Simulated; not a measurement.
Geometry relaxation, with input and output: Be

- system: Be (Fm-3m, 1 atom in the cell)
- method: DFT, PBEsol, PAW with the program's default frozen-core files, scalar-relativistic, no spin polarisation

The structure was built on a prototype by a generator; it need not be a known phase. It belongs to a series of runs on one base structure; here: cell relaxed at zero pressure. Figures and captions count atoms from 1; the log counts them from 0 in places.

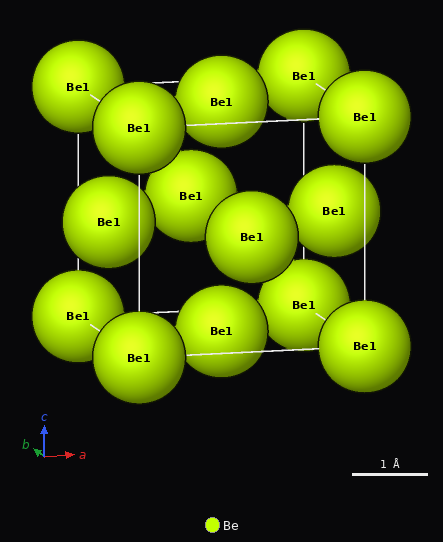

*The input geometry (spheres-only view of the cell 4 times as large as that of the calculation, set on its symmetry axes, seen slightly off an axis; atoms are numbered from 1 in the order of the input). An atom can appear more than once, as a periodic image.*

The input:
```yaml
crystal:
  lattice:
    - [0.0, 1.5766799912, 1.5766799912]
    - [1.5766799912, 0.0, 1.5766799912]
    - [1.5766799912, 1.5766799912, 0.0]
  atoms:
    - { symbol: Be, position: [0.0, 0.0, 0.0] }
kpoints:
  mp_grid: { grid: [22, 22, 22] }
scf:
  occupations: { method: fermi_dirac, width: 0.05 }
hamiltonian:
  xc: pbesol
  pseudopotentials: { kind: paw }
output:
  forces: true
  stress: true
  write_density: true
  write_potential: true
  elf: true
  volumetric_format: npy
relax:
  f_tol: 0.005
  max_steps: 40
  cell: {}
```

Launched with:
```bash
dft run input.yaml --threads 1 --pin off --max-ram 3584MiB --backend cpu --events-out ev --progress --plain --runs-dir out
```

The program's output:
```
Engine: dft, aarch64-unknown-linux-gnu
Pseudopotentials: kind: paw
Pseudopotential: Be, paw, valence charge 2, recommended cutoff 420 eV (normal), Be.paw
Functional definition: PBEsol
  exchange = pbesol_x
  correlation = pbesol_c
Crystal: 1 atoms, lattice volume = 7.839 Å³
Basis set: ecut = 420 eV, 169 PW (Γ), exchange–correlation on 30×30×30 points (8 copies of the dense FFT grid, shifted against one another)
Bands: 5, of which v1, the nominal top of the filled ones, is band 1 counted from 1 (0 counted from 0)
Symmetry: 48 space group operations
Space group: Fm-3m (ITA 225), of the structure as read, at distance tolerance 2.0e-5 Å
k-points: 328 of 10648
Non-local potential: Be, projectors of the file, l = 0: 2, l = 1: 2, l = 2: 1
PAW form: soft (Blöchl's): semilocal exchange-correlation on the pseudo side does not see the compensation charge
PAW frozen core: Be, regenerated for the run's functional, and the local potential with it (the file was generated under x = pbe(κ = 0.804, μ = 0.2195149727645171), c = pbe(β = 0.06672455060314922))
PAW one-centre angular grid: Be, 110 points (default); XC on 64 Gauss nodes
Initial density: superposition of atomic densities (neutral atoms: chi_scale 0, normalization atom), corrected by the library's trained network
Initial wavefunctions: pseudopotential atomic-orbital guess
Functional: x = pbesol(κ = 0.804, μ = 0.12345679012345678), c = pbesol(β = 0.046)
SCF iter   1: F=—  HF=-90.271831 eV  |F-HF|=—  |Δ(HF+E_count)|=         —  Δρ=1.27e-3  dr2=6.31e-5  ethr=1.77e-3  ⟨swp⟩=4.7  Hψ=15277  notcnv=0
preconditioner: auto → none  [metal: Δε(μ)=0.062 eV  Ē_g=18.672 eV  σ=0.050 eV  W_gap=0.30  n_scr=0 (ndim 8)  ℏωp=18.8 eV  f_vac=0.000  D(μ)=0.08/eV (n_scr^D=0)]
SCF iter   2: F=—  HF=-90.271793 eV  |F-HF|=—  |Δ(HF+E_count)|=   3.79e-5  Δρ=6.30e-4  dr2=1.51e-5  ethr=3.16e-6  ⟨swp⟩=1.5  Hψ=4420  notcnv=0
iter 3 did not close the SCF: its close was put off for the readings that it lacked (scf_convergence_deferred on its scf_iter line)
SCF iter   3: F=-90.271766 eV  HF=-90.271766 eV  |F-HF|=5.71e-9  |Δ(HF+E_count)|=   2.68e-5  Δρ=1.73e-5  dr2=1.64e-8  ethr=7.53e-7  ⟨swp⟩=2.0  Hψ=1994  notcnv=0
iter 4 did not close the SCF: its close was put off for the readings that it lacked (scf_convergence_deferred on its scf_iter line)
SCF iter   4: F=-90.271766 eV  HF=-90.271766 eV  |F-HF|=2.63e-11  |Δ(HF+E_count)|=   5.38e-9  Δρ=1.76e-6  dr2=9.19e-11  ethr=8.21e-10  ⟨swp⟩=1.0  Hψ=1669  notcnv=0
iter 5 did not close the SCF: its close was put off for the readings that it lacked (scf_convergence_deferred on its scf_iter line)
SCF iter   5: F=-90.271766 eV  HF=-90.271766 eV  |F-HF|=1.99e-13  |Δ(HF+E_count)|=  2.48e-11  Δρ=1.20e-7  dr2=3.25e-13  ethr=4.60e-12  ⟨swp⟩=1.0  Hψ=1668  notcnv=0
SCF iter   6: F=-90.271766 eV  HF=-90.271766 eV  |F-HF|=2.84e-14  |Δ(HF+E_count)|=  2.56e-13  Δρ=3.57e-9  dr2=4.57e-16  ethr=1.00e-12  ⟨swp⟩=2.3  Hψ=4392  notcnv=0
SCF 1 converged in 6 iterations: F = -90.271766 eV  dr2 = 4.57e-16
  greatest PAW one-centre occupation: 0.352 electrons in one spin orbital (limit 2), on the Be atom at site 0 (counted from 0), in its partial waves of l = 0
relax step   1: F+E_penalty+E_count = -90.27176646 eV  Δ(F+E_penalty+E_count) = +0.000e0 eV  max|allowed force component| = 0.000e0 eV/Å  Δτ_max = 0.0000 Å  P = -0.602 GPa  Ω = 7.839 Å³  (6 SCF iters, accepted)
Crystal: 1 atoms, lattice volume = 7.819 Å³
Initial density: handed on by an earlier stage of this run
Initial wavefunctions: those handed on with the density
iter 1 solved again at ethr=3.22e-9 eV; its pass at ethr=3.10e-3 eV (dr2=6.45e-8 eV) is discarded
SCF iter   1: F=—  HF=-90.271816 eV  |F-HF|=—  |Δ(HF+E_count)|=         —  Δρ=5.46e-5  dr2=6.48e-8  ethr=3.22e-9  ⟨swp⟩=2.6  Hψ=16496  notcnv=0
preconditioner: auto → none  [metal: Δε(μ)=0.062 eV  Ē_g=18.704 eV  σ=0.050 eV  W_gap=0.30  n_scr=0 (ndim 8)  ℏωp=18.8 eV  f_vac=0.000  D(μ)=0.08/eV (n_scr^D=0)]
SCF iter   2: F=-90.271827 eV  HF=-90.271827 eV  |F-HF|=1.07e-9  |Δ(HF+E_count)|=   1.02e-5  Δρ=2.71e-5  dr2=1.56e-8  ethr=3.22e-9  ⟨swp⟩=4.0  Hψ=4977  notcnv=0
SCF 2 converged in 2 iterations: F = -90.271827 eV  dr2 = 1.56e-8
  greatest PAW one-centre occupation: 0.353 electrons in one spin orbital (limit 2), on the Be atom at site 0 (counted from 0), in its partial waves of l = 0
relax step   2: F+E_penalty+E_count = -90.27182661 eV  Δ(F+E_penalty+E_count) = -6.015e-5 eV  max|allowed force component| = 0.000e0 eV/Å  Δτ_max = 0.0000 Å  P = -0.289 GPa  Ω = 7.819 Å³  energy of the carried Pulay correction = +3.864e-6 eV  (2 SCF iters, dr2 threshold 1.00e-7 eV, accepted)
Crystal: 1 atoms, lattice volume = 7.800 Å³
iter 1 solved again at ethr=6.44e-9 eV; its pass at ethr=3.10e-3 eV (dr2=1.29e-7 eV) is discarded
SCF iter   1: F=—  HF=-90.271836 eV  |F-HF|=—  |Δ(HF+E_count)|=         —  Δρ=7.77e-5  dr2=1.29e-7  ethr=6.44e-9  ⟨swp⟩=2.1  Hψ=16334  notcnv=0
preconditioner: auto → none  [metal: Δε(μ)=0.062 eV  Ē_g=18.736 eV  σ=0.050 eV  W_gap=0.30  n_scr=0 (ndim 8)  ℏωp=18.8 eV  f_vac=0.000  D(μ)=0.08/eV (n_scr^D=0)]
SCF iter   2: F=-90.271847 eV  HF=-90.271847 eV  |F-HF|=2.87e-9  |Δ(HF+E_count)|=   1.06e-5  Δρ=3.87e-5  dr2=3.15e-8  ethr=5.00e-9  ⟨swp⟩=4.2  Hψ=5025  notcnv=0
SCF 3 converged in 2 iterations: F = -90.271847 eV  dr2 = 3.15e-8
relax step   3: F+E_penalty+E_count = -90.27184694 eV  Δ(F+E_penalty+E_count) = -2.033e-5 eV  max|allowed force component| = 0.000e0 eV/Å  Δτ_max = 0.0000 Å  P = +0.002 GPa  Ω = 7.800 Å³  energy of the carried Pulay correction = +7.432e-6 eV  (2 SCF iters, dr2 threshold 1.00e-7 eV, accepted)
Initial wavefunctions: pseudopotential atomic-orbital guess (no wavefunctions were taken with the density)
iter 1 solved again at ethr=2.51e-9 eV; its pass at ethr=3.10e-3 eV (dr2=5.01e-8 eV) is discarded
SCF iter   1: F=—  HF=-90.271829 eV  |F-HF|=—  |Δ(HF+E_count)|=         —  Δρ=4.02e-5  dr2=3.32e-8  ethr=2.51e-9  ⟨swp⟩=3.1  Hψ=20357  notcnv=0
SCF iter   2: F=—  HF=-90.271840 eV  |F-HF|=—  |Δ(HF+E_count)|=   1.06e-5  Δρ=1.99e-5  dr2=8.00e-9  ethr=1.66e-9  ⟨swp⟩=1.0  Hψ=1640  notcnv=0
SCF iter   3: F=-90.271840 eV  HF=-90.271840 eV  |F-HF|=2.71e-12  |Δ(HF+E_count)|=   2.07e-9  Δρ=4.07e-7  dr2=4.30e-12  ethr=1.00e-12  ⟨swp⟩=4.0  Hψ=4946  notcnv=0
SCF 4 converged in 3 iterations: F = -90.271840 eV  dr2 = 4.30e-12
relax step   4: F+E_penalty+E_count = -90.27183976 eV  Δ(F+E_penalty+E_count) = +7.181e-6 eV  max|allowed force component| = 0.000e0 eV/Å  Δτ_max = 0.0000 Å  P = -0.000 GPa  Ω = 7.800 Å³  stress off target by 2.26e-4 GPa  SCF on the basis re-selected at this cell (its energy is not comparable with the rows above)  (3 SCF iters)
```

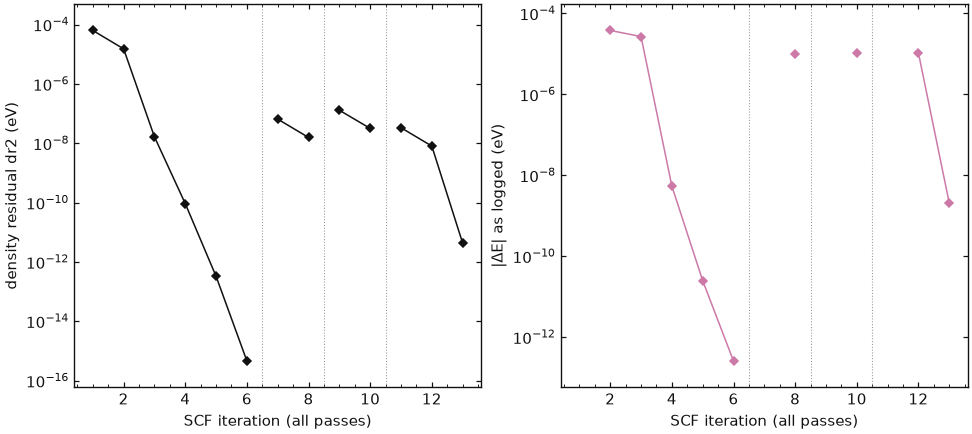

*Convergence of the self-consistent field: density residual dr2 and size of the energy change against the SCF iteration. The dotted lines part the SCF passes of the relaxation: geometry steps, rejected trials and re-solves on a re-selected basis.*

The passes take 6, 2, 2 and 3 iterations.

```
basis re-selected at this cell: Δ(F+E_penalty+E_count) = +7.181e-6 eV, ΔP = -0.002 GPa vs the last step (what re-selecting the basis moved, of the pressure what is left beyond the Pulay correction that the steps carried, after the strain that the cell walked since its last selection, with what the two solves' SCF thresholds leave and, on support functions, any second-order correction that the steps lacked; it is no measure of the basis error at this ecutwfc). This SCF's stress stands 2.26e-4 GPa from its target on what of the cell is left free (relax.cell.stress_tol is 5.00e-2 GPa) and its largest allowed force component is 0.00e0 eV/Å (relax.f_tol is 5.00e-3 eV/Å): within both
SCF converged after 3 iterations
Free energy (F): -90.271840 eV
Harris-Foulkes:  -90.271840 eV  (|F-HF|=2.71e-12)
Internal energy: -90.271144 eV  (E = F + TS)
E sigma→0 (E₀):  -90.271492 eV
Entropy (-TS):   -0.000696 eV (-0.696 meV/atom)
Fermi energy:    8.813600 eV
--- Per-component energies (eV) ---
  E_band       = 6.339805
  E_kinetic    = 21.403538
  E_local      = 2.904069  (includes V_loc(G=0)·N_el)
  E_nonlocal   = 4.329441
  E_hartree    = 0.023130
  E_xc         = -19.773473
  E_vxc        = -20.985564  (∫ρ·V_xc dr)
  E_paw        = -57.224963  (= ΣΔE_a)
  E_vpaw       = -1.357939  (= ΣTr[D̂ρ^β])
  E_aug_tail   = -0.000001  (compensation charges beyond the density's cutoff)
  E_ewald      = -41.942418
  E_core_change = 0.009531  (= ΣΔE_core)
  E_smearing   = -0.000696  (= −TS)
  E_closure    = 0.000000  (closes the sum)
  Σ components = -90.271840   (vs F -90.271840, Δ=0.00e0)
--- Forces (eV/Å), atoms counted from 1 ---
  atom   1  Be    -0.00000000     0.00000000     0.00000000
  max |Σ_I F_I| component: 8.35e-34 eV/Å
--- Stress (GPa, compression-positive) ---
       -0.000226       0.000000       0.000000
        0.000000      -0.000226      -0.000000
        0.000000       0.000000      -0.000226
  P = ⅓ Tr σ = -0.0002 GPa (-0.002 kbar)
--- Band table (eV; the first three rows and the last of 328) ---
  k-point 0: bands = ["-3.1804", "28.3172", "28.3172", "28.3172", "37.9607"]
  k-point 1: bands = ["-3.1120", "27.7532", "28.1960", "28.1960", "37.0418"]
  k-point 2: bands = ["-2.9065", "26.2002", "27.8738", "27.8738", "36.2961"]
  k-point 327: bands = ["9.0552", "10.3715", "11.8750", "19.0788", "34.2826"]
--- Relaxed structure (3 steps of the walk, 3 accepted, 1 SCFs on fresh bases) ---
  F+E_penalty+E_count = -90.27183976 eV   max|allowed force component| = 0.000e0 eV/Å   (the final SCF, on the basis selected at the relaxed cell)
  cell:  # Å, volume = 7.8002 Å³
    - [2.343871135131971e-33, 1.5740720757192672, 1.5740720757192672]
    - [1.5740720757192672, 2.394824855460927e-33, 1.5740720757192672]
    - [1.5740720757192672, 1.5740720757192672, -9.171669659212062e-34]
  atoms:
    - { symbol: Be, position: [0.0, 0.0, 0.0] }
```

Trajectory as extended XYZ (Å, eV, eV/Å), 4 frames, from step=1 to step=4:
```
1
Lattice="0.0000 1.5767 1.5767 1.5767 0.0000 1.5767 1.5767 1.5767 0.0000" Properties=species:S:1:pos:R:3:forces:R:3 step=1 energy=-90.27177 pressure_GPa=-0.60
Be    0.0000    0.0000    0.0000    0.0000   0.0000   0.0000
1
Lattice="0.0000 1.5753 1.5753 1.5753 0.0000 1.5753 1.5753 1.5753 0.0000" Properties=species:S:1:pos:R:3:forces:R:3 step=2 energy=-90.27183 pressure_GPa=-0.29
Be    0.0000    0.0000    0.0000    0.0000   0.0000   0.0000
1
Lattice="0.0000 1.5741 1.5741 1.5741 0.0000 1.5741 1.5741 1.5741 0.0000" Properties=species:S:1:pos:R:3:forces:R:3 step=3 energy=-90.27185 pressure_GPa=0.00
Be    0.0000    0.0000    0.0000    0.0000   0.0000   0.0000
1
Lattice="0.0000 1.5741 1.5741 1.5741 0.0000 1.5741 1.5741 1.5741 0.0000" Properties=species:S:1:pos:R:3:forces:R:3 step=4 energy=-90.27184 pressure_GPa=-0.00
Be    0.0000    0.0000    0.0000    0.0000   0.0000   0.0000
```

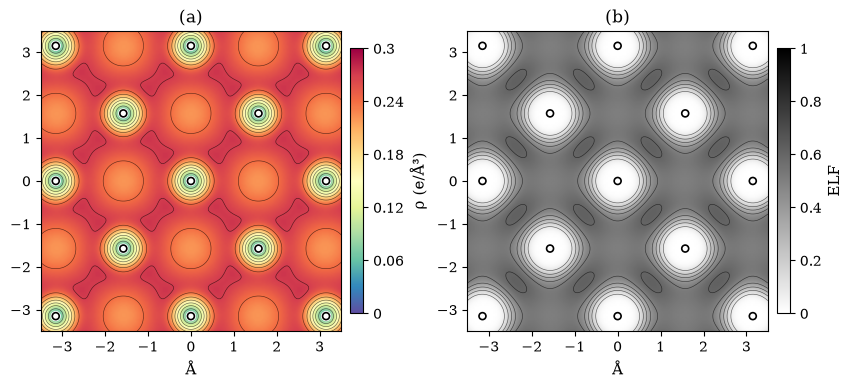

*(a) valence electron density; (b) ELF on the (001) plane of the conventional cell. Circles mark the nuclei in the plane (Be).*

Atoms in the plane: Be. Be–Be (2.23 Å): ρ at the midpoint is about 0.27 e/Å³; the ELF peaks at about 0.60 between the atoms. Away from the nuclei the density in this plane falls to 0.22 e/Å³ at its lowest. In a PAW calculation such maps are meaningful between the atoms, not at the nuclei.

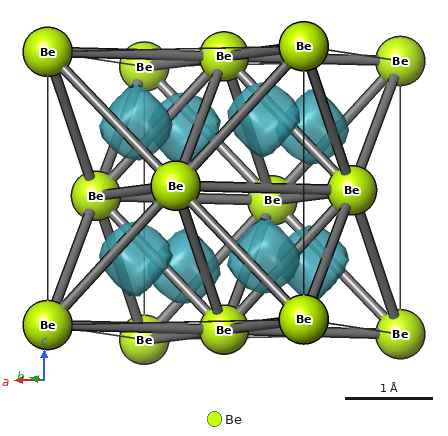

*Isosurface of the electron localisation function at 0.65 (cyan), seen at an oblique angle. Core shells and regions of very low density are left out. Sticks mark near contacts. The outline is the cell set on symmetry axes.*

Along the contacts the grid gives the following. Be–Be (2.23 Å): the ELF peaks at about 0.60 between the atoms.

Summary:

| quantity | value |
| --- | --- |
| outcome | converged |
| space group (tolerance 0.01 Å) | Fm-3m (225) |
| electrons treated | 2 |
| free energy | −90.2718 eV |
| Fermi energy | 8.814 eV |
| pressure | 0.00 GPa |
| final volume | 7.80 Å³ |
| largest force (length of the vector) at the end | under 0.001 eV/Å |
| final cell | a = 2.226 Å, b = 2.226 Å, c = 2.226 Å, α = 60.00°, β = 60.00°, γ = 60.00° |
| hardware | 1 thread of Arm Neoverse V2, 112 GiB of memory available, shared host |
| wall time | 3.9 s |
| peak memory | 0.28 GiB |
